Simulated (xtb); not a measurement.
# C2H3P (SMILES C#CP): GFN2-xTB

Aim: the energy change on altering one bond length of C2H3P at GFN2-xTB, from 2 runs. 

Program for the calculation: xtb 6.7.1.

3 further runs of the same task are left out: 3 set aside as unsound or not needed.

## 1. The molecule

C2H3P: 6 atoms, total charge 0, spin state singlet. SMILES: `C#CP`. Geometry: relaxed at GFN2-xTB.

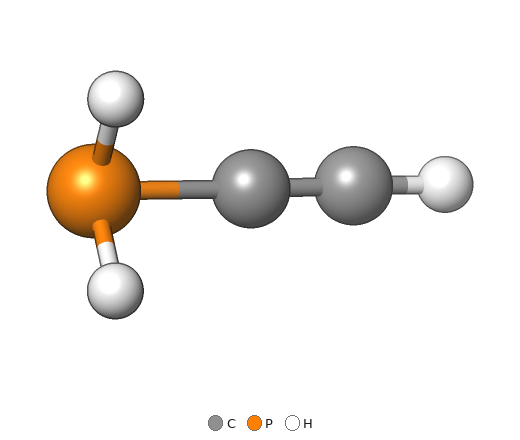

Viewed from a chosen angle; carbon grey, phosphorus orange, hydrogen white.

## 2. Energy and forces at GFN2-xTB

Contents of struc.tmol:

```
$coord
     -2.490035422636     -1.668306914603     -0.234004786012  c
     -0.457672770123     -0.690279158803      0.036207152548  c
      2.632123929946      0.442630550171      0.559963645249  p
     -4.293646727762     -2.448612625984     -0.517558191013  h
      2.762874080509      1.768197837551     -1.728513588934  h
      1.846375807327      2.596351414407      1.883886870901  h
$end
```

Started as:

```
xtb struc.tmol --grad -u 0 > xtb.out
```

Log:

```text
* xtb version 6.7.1
[...]
          :  # basis functions                  21          :
[...]
          :  # electrons                        16          :
[...]
          :  Hamiltonian                  GFN2-xTB          :
[...]
          :  net charge                          0          :
          :  unpaired electrons                  0          :
[...]
   *** convergence criteria satisfied after 10 iterations ***
[...]
         ::                     SUMMARY                     ::
         :::::::::::::::::::::::::::::::::::::::::::::::::::::
         :: total energy              -8.234064215962 Eh    ::
         :: gradient norm              0.000568282328 Eh/a0 ::
         :: HOMO-LUMO gap              4.940841384379 eV    ::
         ::.................................................::
         :: SCC energy                -8.401505906861 Eh    ::
         :: -> isotropic ES            0.001465103549 Eh    ::
         :: -> anisotropic ES         -0.000029682682 Eh    ::
         :: -> anisotropic XC          0.009876482307 Eh    ::
         :: -> dispersion             -0.002669770514 Eh    ::
         :: repulsion energy           0.167441690899 Eh    ::
         :: add. restraining           0.000000000000 Eh    ::
         :: total charge              -0.000000000000 e     ::
         :::::::::::::::::::::::::::::::::::::::::::::::::::::
[...]
         8        2.0000           -0.3967702             -10.7967 (HOMO)
         9                         -0.2151976              -5.8558 (LUMO)
[...]
     #   Z          covCN         q      C6AA      α(0)
     1   6 c        1.924    -0.090    33.562     9.356
     2   6 c        1.909    -0.031    31.927     9.125
     3  15 p        2.896    -0.021   161.230    22.816
     4   1 h        0.928     0.080     1.975     2.198
     5   1 h        0.977     0.030     2.574     2.507
     6   1 h        0.977     0.030     2.575     2.507
[...]
     #   Z sym  total        # sym  WBO       # sym  WBO       # sym  WBO
 ---------------------------------------------------------------------------
     1   6 c    3.973 --     2 c    2.855     4 h    0.967     3 p    0.106
     2   6 c    3.966 --     1 c    2.855     3 p    1.086
     3  15 p    3.136 --     2 c    1.086     5 h    0.962     6 h    0.962
                             1 c    0.106
     4   1 h    0.994 --     1 c    0.967
     5   1 h    0.999 --     3 p    0.962
     6   1 h    0.999 --     3 p    0.962
 ---------------------------------------------------------------------------
[...]
molecular dipole:
                 x           y           z       tot (Debye)
 q only:       -0.022       0.097      -0.029
   full:       -0.241       0.285      -0.127       1.002
molecular quadrupole (traceless):
[...]
          | TOTAL ENERGY               -8.234064215962 Eh   |
          | GRADIENT NORM               0.000568282328 Eh/α |
          | HOMO-LUMO GAP               4.940841384379 eV   |
           -------------------------------------------------
[...]
```

Standard error:

```text
normal termination of xtb
```

Run time: 0.038 s. Hardware: 1 thread of Intel Xeon Platinum 8259CL at 2.50GHz (Skylake/Cascade Lake), shared host.

## 3. The distorted shape

Contents of detailed.inp:

```
$chrg 0
$spin 0
$end
```

Contents of mol.xyz:

```xyz
6
start
C     -1.32805    -0.98806     0.05783
C     -0.25257    -0.47050     0.20082
P      1.38248     0.12900     0.47798
H     -2.28248    -1.40098    -0.09222
H      1.46205     0.93569    -0.91469
H      0.96668     1.26870     1.17857
```

Started as:

```
xtb mol.xyz --grad --gfn 2 --input detailed.inp -P 1 | tee mol.out
```

Log (excerpt; [...] marks lines left out):

```text
* xtb version 6.7.1
[...]
          :  # basis functions                  21          :
[...]
          :  # electrons                        16          :
[...]
          :  Hamiltonian                  GFN2-xTB          :
[...]
          :  net charge                          0          :
          :  unpaired electrons                  0          :
[...]
   *** convergence criteria satisfied after 11 iterations ***
[...]
         ::                     SUMMARY                     ::
         :::::::::::::::::::::::::::::::::::::::::::::::::::::
         :: total energy              -8.224242600254 Eh    ::
         :: gradient norm              0.057068337507 Eh/a0 ::
         :: HOMO-LUMO gap              4.456402792746 eV    ::
         ::.................................................::
         :: SCC energy                -8.384505655954 Eh    ::
         :: -> isotropic ES            0.001886137481 Eh    ::
         :: -> anisotropic ES         -0.001360951173 Eh    ::
         :: -> anisotropic XC          0.010597974408 Eh    ::
         :: -> dispersion             -0.002744431516 Eh    ::
         :: repulsion energy           0.160263055701 Eh    ::
         :: add. restraining           0.000000000000 Eh    ::
         :: total charge              -0.000000000000 e     ::
         :::::::::::::::::::::::::::::::::::::::::::::::::::::
[...]
         8        2.0000           -0.3968191             -10.7980 (HOMO)
         9                         -0.2330493              -6.3416 (LUMO)
[...]
molecular dipole:
                 x           y           z       tot (Debye)
 q only:       -0.046      -0.004       0.142
   full:       -0.284       0.202       0.035       0.889
molecular quadrupole (traceless):
[...]
          | TOTAL ENERGY               -8.224242600254 Eh   |
          | GRADIENT NORM               0.057068337507 Eh/α |
          | HOMO-LUMO GAP               4.456402792746 eV   |
           -------------------------------------------------
[...]
```

Standard error:

```text
normal termination of xtb
```

Run time: 0.039 s. Hardware: 1 thread of Intel Xeon Platinum 8259CL at 2.50GHz (Skylake/Cascade Lake), shared host.

## 4. What came out

At GFN2-xTB:

```
                                                         quantity         value
                                        first shape: total energy   -8.23406 Eh
                                       first shape: dipole moment        1.00 D
                                         first shape: HOMO energy     -10.80 eV
                                         first shape: LUMO energy      -5.86 eV
                                       first shape: HOMO–LUMO gap       4.94 eV
                                   first shape: dispersion energy  -7.01 kJ/mol
                            first shape: largest force on an atom    0.023 eV/Å
                      first shape: mean polarisability (D4 model)    48.5 bohr³
                                    distorted shape: total energy   -8.22424 Eh
                                   distorted shape: dipole moment        0.89 D
                                     distorted shape: HOMO energy     -10.80 eV
                                     distorted shape: LUMO energy      -6.34 eV
                                   distorted shape: HOMO–LUMO gap       4.46 eV
                               distorted shape: dispersion energy  -7.21 kJ/mol
                        distorted shape: largest force on an atom    2.086 eV/Å
                  distorted shape: mean polarisability (D4 model)    48.8 bohr³
energy change with the P3–H5 bond stretched from 1.401 to 1.611 Å      0.267 eV
```

With the P3–H5 bond stretched from 1.401 to 1.611 Å the energy rises by 0.27 eV (25.8 kJ/mol). Mulliken charges (first shape) run from -0.09 on C1 to +0.08 on H4.
